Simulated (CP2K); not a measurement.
**InSiH3ClO (SMILES [SiH3][O][In][Cl]) at PM3**

Aim: the vertical ionisation energy of InSiH3ClO at PM3, from 2 runs. 

The results are computed with CP2K 2026.2.

5 further runs of the same task are left out: 3 that didn't finish, 2 set aside as unsound or not needed.

## Step 1: The molecule

InSiH3ClO has 7 atoms, charge 0, and is taken as a doublet. SMILES: `[SiH3][O][In][Cl]`. The coordinates come from a PBE0-D4/def2-TZVP relaxation. This is one conformer, not always the lowest.

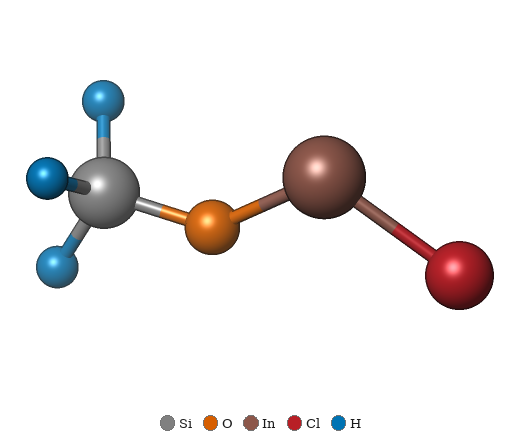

The structure, seen from a chosen angle (silicon grey, oxygen orange, indium brown, chlorine red, hydrogen blue).

## Step 2: A single-point energy at PM3

File job.inp:

```
&GLOBAL
 PROJECT job
 RUN_TYPE ENERGY
 PRINT_LEVEL MEDIUM
&END

&FORCE_EVAL
 METHOD QS
 &DFT
  MULTIPLICITY 2
  UKS T
  &QS
   METHOD PM3
   EPS_DEFAULT 1.0E-10
   &SE
    &COULOMB
     CUTOFF [angstrom] 50
     RC_RANGE [angstrom] 0
    &END
    &EXCHANGE
     CUTOFF [angstrom] 50
     RC_RANGE [angstrom] 0
    &END
   &END
  &END
  &POISSON
   PERIODIC NONE
   POISSON_SOLVER ANALYTIC
  &END
  &SCF
   SCF_GUESS ATOMIC
   EPS_SCF 1.0E-07
   MAX_SCF 50
   &OT
    MINIMIZER DIIS
    PRECONDITIONER FULL_ALL
   &END
   &OUTER_SCF
    EPS_SCF 1.0E-07
    MAX_SCF 8
   &END
  &END
  &PRINT
   &MOMENTS
    PERIODIC F
    REFERENCE COM
    MAX_MOMENT 1
   &END
   &MO_CUBES
    NLUMO 3
    NHOMO -1
    WRITE_CUBE F
   &END
   &HIRSHFELD OFF
   &END
  &END
 &END
 &SUBSYS
  &CELL
   ABC 10.2 13.9 11
   PERIODIC NONE
  &END
  &COORD
   Si     0.016600     1.144600     0.460800
   O      0.203700    -0.441600     0.114500
   In    -0.437600    -1.723300    -1.270600
   Cl     0.330700    -3.933200    -1.041200
   H      0.496200     2.009500    -0.655300
   H      0.803700     1.457800     1.681900
   H     -1.413400     1.486100     0.709900
  &END
  &TOPOLOGY
   &CENTER_COORDINATES
   &END
  &END
 &END
&END
```

The run is started by

```bash
OMP_NUM_THREADS=1 cp2k.psmp -i job.inp > job.out 2>&1
```

Standard output:

```text
CP2K| version string:                                       CP2K version 2026.2
[...]
 GLOBAL| Method name                                                        CP2K
[...]
 GLOBAL| Run type                                                         ENERGY
[...]
                             - Atoms:                                          7
[...]
                             - Spherical basis functions:                     19
[...]
 Number of electrons:                                                         12
[...]
     1 OT DIIS     0.15E+00    0.0     0.18629918       -25.1597300444 -2.52E+01
[...]
    22 OT DIIS     0.15E+00    0.0     0.00000005       -28.7960961346 -7.22E-12
  *** SCF run converged in    22 steps ***
  Core-core repulsion energy [eV]:                            899.28642277765834
  Core Hamiltonian energy [eV]:                             -1204.48917590447650
  Two-electron integral energy [eV]:                         -956.75774472666103
  Electronic energy [eV]:                                   -1682.86804826780690
  Total energy [eV]:                                         -783.58162549014855
  Atomic reference energy [eV]:                               781.35364813500280
  Heat of formation [kcal/mol]:                               -51.37838243742620
[...]
 SE_DIPOLE| Moment [Debye]          0.50693721      -1.88348872      -0.01252968
 SE_DIPOLE| Derivative [a.u.]       0.00000000       0.00000000       0.00000000
 *** WARNING in qs_scf_post_se.F:140 :: Printing of MO cube files not ***
 *** implemented for Semi-Empirical method.                           ***
 ENERGY| Total FORCE_EVAL ( QS ) energy [hartree]            -28.796096134645971
[...]
```

Wall time 1.4 s (1 thread of Arm Neoverse V1, shared host).

## Step 3: The singlet cation, same level

File gas.inp:

```
&FORCE_EVAL
  METHOD QUICKSTEP
  &DFT
    CHARGE 1
    MULTIPLICITY 1
    &QS
      METHOD PM3
      EPS_DEFAULT 1.0E-10
      &SE
        &COULOMB
          CUTOFF [angstrom] 50
          RC_RANGE [angstrom] 0
        &END COULOMB
        &EXCHANGE
          CUTOFF [angstrom] 50
          RC_RANGE [angstrom] 0
        &END EXCHANGE
      &END SE
    &END QS
    &POISSON
      PERIODIC NONE
      POISSON_SOLVER ANALYTIC
    &END POISSON
    ! self-consistent field
    &SCF
      SCF_GUESS ATOMIC
      EPS_SCF 1.0E-07
      MAX_SCF 50
      &OT ON
        MINIMIZER DIIS
        PRECONDITIONER FULL_ALL
      &END OT
      &OUTER_SCF
        EPS_SCF 1.0E-07
        MAX_SCF 8
      &END OUTER_SCF
    &END SCF
    &PRINT
      &MOMENTS
        PERIODIC F
        REFERENCE COM
        MAX_MOMENT 1
      &END MOMENTS
      &MO_CUBES
        NLUMO 3
        NHOMO -1
        WRITE_CUBE F
      &END MO_CUBES
      &HIRSHFELD OFF
      &END HIRSHFELD
    &END PRINT
  &END DFT
  &SUBSYS
    ! box in angstrom
    &CELL
      ABC [angstrom] 10.2 13.9 11
      PERIODIC NONE
    &END CELL
    &COORD
      Si     0.016600     1.144600     0.460800
      O      0.203700    -0.441600     0.114500
      In    -0.437600    -1.723300    -1.270600
      Cl     0.330700    -3.933200    -1.041200
      H      0.496200     2.009500    -0.655300
      H      0.803700     1.457800     1.681900
      H     -1.413400     1.486100     0.709900
    &END COORD
    &TOPOLOGY
      &CENTER_COORDINATES
      &END CENTER_COORDINATES
    &END TOPOLOGY
  &END SUBSYS
&END FORCE_EVAL

&GLOBAL
  PROJECT_NAME gas
  RUN_TYPE ENERGY
  PRINT_LEVEL MEDIUM
&END GLOBAL
```

The run is started by

```bash
OMP_NUM_THREADS=1 cp2k.psmp -i gas.inp -o gas.out
```

Standard output:

```text
CP2K| version string:                                       CP2K version 2026.2
[...]
 GLOBAL| Method name                                                        CP2K
[...]
 GLOBAL| Run type                                                         ENERGY
[...]
                             - Atoms:                                          7
[...]
                             - Spherical basis functions:                     19
[...]
 Number of electrons:                                                         22
[...]
     1 OT DIIS     0.15E+00    0.0     0.47003785       -24.3395814176 -2.43E+01
[...]
    12 OT DIIS     0.15E+00    0.0     0.00000008       -28.4644436472 -3.18E-12
  *** SCF run converged in    12 steps ***
  Core-core repulsion energy [eV]:                            899.28642277765834
  Core Hamiltonian energy [eV]:                             -1163.87870760892292
  Two-electron integral energy [eV]:                        -1019.92923503426016
  Electronic energy [eV]:                                   -1673.84332512605283
  Total energy [eV]:                                         -774.55690234839460
  Atomic reference energy [eV]:                               781.35364813500280
  Heat of formation [kcal/mol]:                               156.73669373155607
[...]
 SE_DIPOLE| Moment [Debye]          0.19469623      -0.32757052       0.14493594
 SE_DIPOLE| Derivative [a.u.]       0.00000000       0.00000000       0.00000000
 *** WARNING in qs_scf_post_se.F:140 :: Printing of MO cube files not ***
 *** implemented for Semi-Empirical method.                           ***
 ENERGY| Total FORCE_EVAL ( QS ) energy [hartree]            -28.464443647241161
[...]
```

Wall time 0.75 s (1 thread of Arm Neoverse V1, shared host).

## Step 4: Outcome

At PM3:

| quantity | value |
| --- | --- |
| doublet InSiH3ClO: total energy | -28.79610 Eh |
| doublet InSiH3ClO: dipole moment | 1.95 D |
| doublet InSiH3ClO: heat of formation | -51.4 kcal/mol |
| singlet cation: total energy | -28.46444 Eh |
| singlet cation: heat of formation | 156.7 kcal/mol |
| vertical ionisation energy (to the singlet cation) | 9.025 eV |

In words: Removing an electron at fixed nuclei costs 9.02 eV (208 kcal/mol). Only the singlet of the ionised species was computed; a triplet could lie lower.
